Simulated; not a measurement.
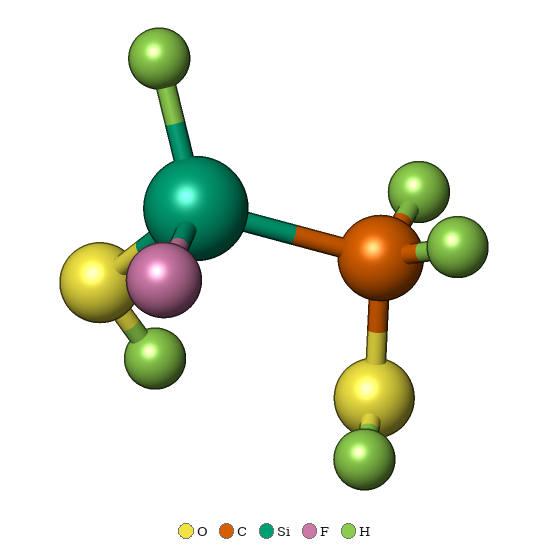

The picture comes from a calculation with the program.

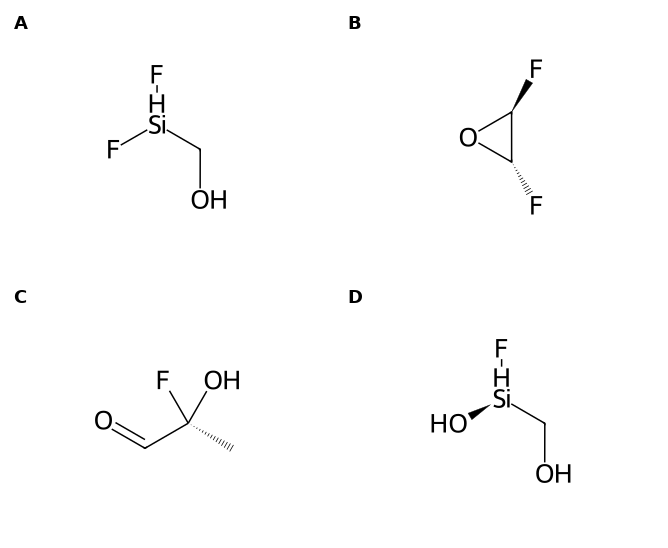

Question: Which structural formula matches the 3D model?

Answer: D, `OC[Si@@H](O)F`.

Timing: 4 timed runs behind this (inputs of 7 to 11 atoms) took 8 to 16 s of wall time each, on 4 threads of various Arm Neoverse and Intel Xeon processors. The hosts were shared with other jobs. The program was a development build.
